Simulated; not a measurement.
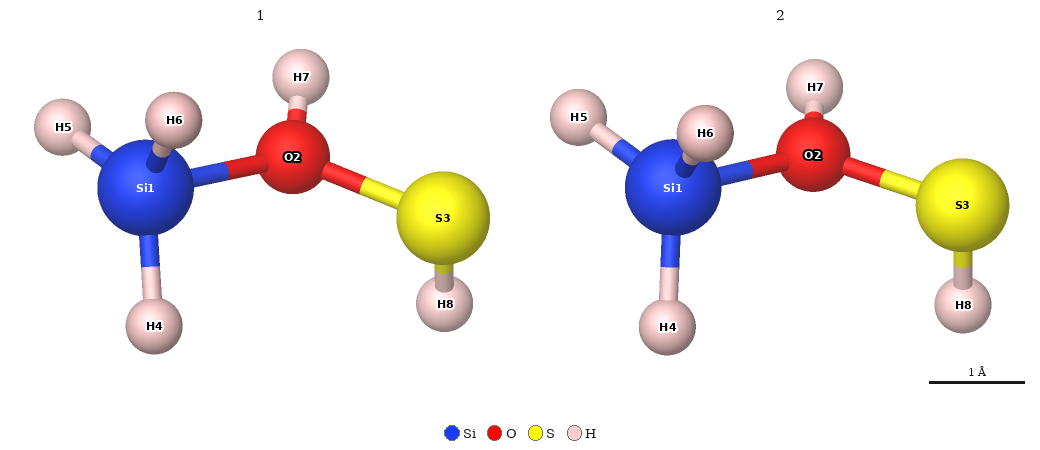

Two geometries of SiH5SO (charge +1), drawn at one scale. One is the start of a relaxation, the other its converged end. The picture is a ball-and-stick view, seen at a tilt.

Level of theory: RKS PBE0-D4/def2-TZVP. Settings: force threshold 0.005 eV/Å; at most 200 steps.

**Which one is relaxed?**

Structure 2 is the relaxed one. The energy falls by 0.092 eV in 8 accepted moves (10 points after the start). The largest force component goes from 1.1 to 0.0009 eV/Å. The line search rejected the trial steps at points 5, 9 of the run, counted from 0. The forces were under the threshold at step 8 (counted from 0), but the run went on from there. The atom that moves furthest after the best rigid fit is H7 (0.23 Å). By element the largest moves are H 0.23 Å, S 0.14 Å, Si 0.10 Å, O 0.03 Å. Some distances before and after: Si1–O2 1.892 → 1.814 Å, O2–S3 1.758 → 1.726 Å, Si1–H4 1.455 → 1.469 Å. Among the angles between lasting bonds that change: O2–Si1–H5 92.8° → 99.1°, O2–Si1–H4 97.4° → 101.5°, S3–O2–H7 110.7° → 113.5°. The run took 32 s on 2 threads of Arm Neoverse V1 (shared host).
